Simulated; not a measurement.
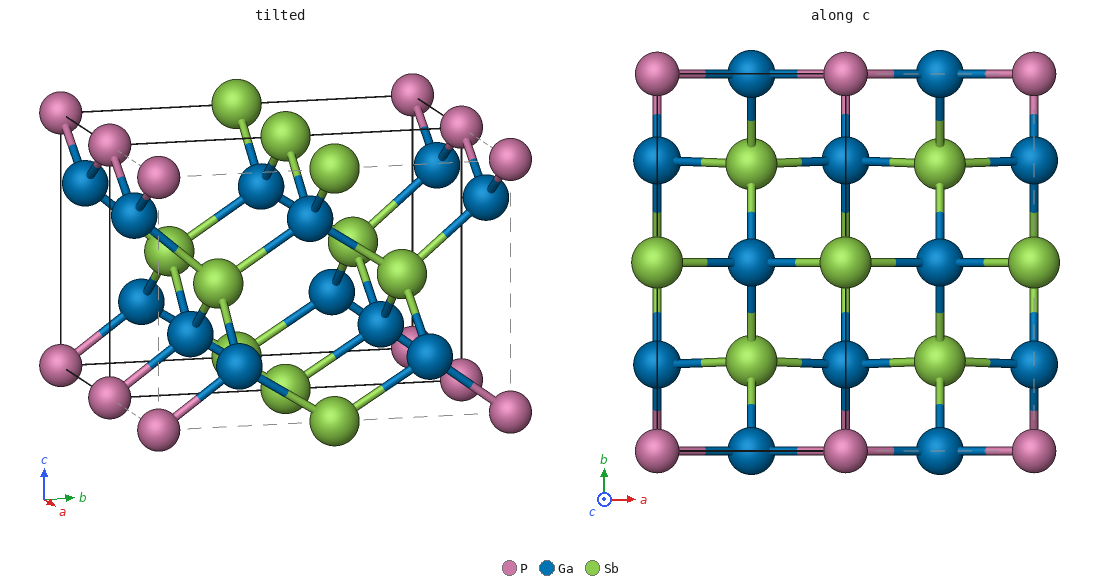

The image is a ball-and-stick drawing of a crystal, viewed slightly off an axis and along the c axis. A 2×1×1 array of cells is drawn; the conventional unit cell has the solid edges.

Ga$_{4}$Sb$_{3}$P, space group Pmm2 (No. 25), a = 4.22 Å, b = 8.44 Å, c = 5.94 Å, α = 90.00°, β = 90.00°, γ = 90.00°.

Calculation details: difference of finished runs, DFT, PBE with spin-orbit coupling, plane waves, PAW; cutoff 420 eV.

**Is it conducting or gapped at this level?**

A semiconductor at this level, with a gap of 0.05 eV.

The initial geometry was a structure type filled with these elements by a generator (whether the compound takes this form wasn't checked). Earlier steps of the study, as a rule a relaxation of our own, may have changed the cell and positions, so they can lie some per cent off the listed ones. The program was used for an electronic-structure calculation on it.
